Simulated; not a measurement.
# Atoms in BiSb

BiSb, cubic, space group Fm3̄m (No. 225), with a = 6.295 Å. Cell and atoms were relaxed with PBEsol.

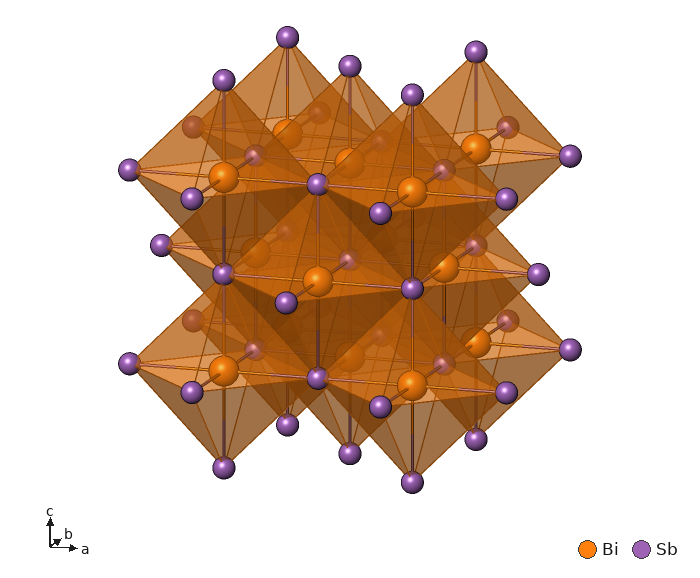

The Bi atoms sit inside the shaded polyhedra. The frame is the conventional cell. Atoms beyond the cell are drawn where they complete the neighbours of those inside.

Each Bi has six Sb neighbours, 3.15 Å away, at the corners of a regular octahedron. The BiSb₆ octahedra share edges and corners with one another. Each Sb is bound to six Bi. Taken together, the bonds run through the whole crystal in three dimensions.

The conventional cell holds 4 formula units in 249.4 Å³, which makes a density of 8.81 g/cm³. The structure was constructed for the calculation and doesn't come from an experiment.
